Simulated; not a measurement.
# Pair distribution of 61SiO₂–18Al₂O₃–16Na₂O–5SnO₂ (mol %) glass

A 61SiO₂–18Al₂O₃–16Na₂O–5SnO₂ (mol %) glass at 2.64 g/cm³. The cell comes from a melt at 4000 K, run with the pair potential of Pedone and co-workers (2006) and cooled to 300 K at 25 K/ps. After that cell and atoms were relaxed with PBE, which took the density from 2.74 to 2.64 g/cm³. g(r) compares the number of pairs at each distance with that of a uniform spread of atoms, here smoothed by 0.05 Å. Other pairs aren't drawn.

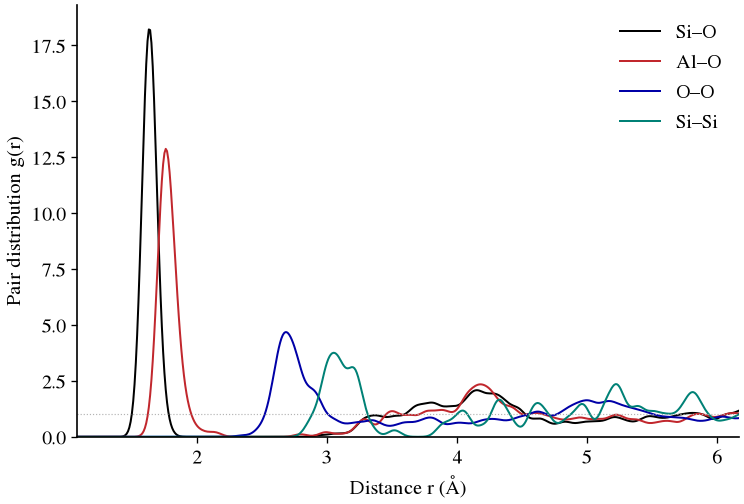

The Si–O bonds average 1.64 Å, with a spread of 0.03 Å, and no Si–O pair lies between 1.77 and 2.94 Å, so neighbours can be counted without a choice of cutoff: every Si atom has four. The first O–O peak is at 2.69 Å, 1.64 times the bond length; in a regular tetrahedron the edge is 1.63 times the distance from the centre to a corner. The Al–O bonds average 1.79 Å, with a spread of 0.08 Å, and no Al–O pair lies between 2.14 and 2.80 Å, so neighbours can be counted without a choice of cutoff: 4.12 for each Al atom on average. The curves end at 6.2 Å, half the width of the periodic box.

Unless a measurement is named, the values are calculated.

Cost of the run (cell relaxation, PBE, Na14Al16Si27Sn2O89, 148 atoms, k-mesh 1×1×1, cutoff 420 eV): 13 min of wall time on 4 threads of Arm Neoverse V1, shared host.
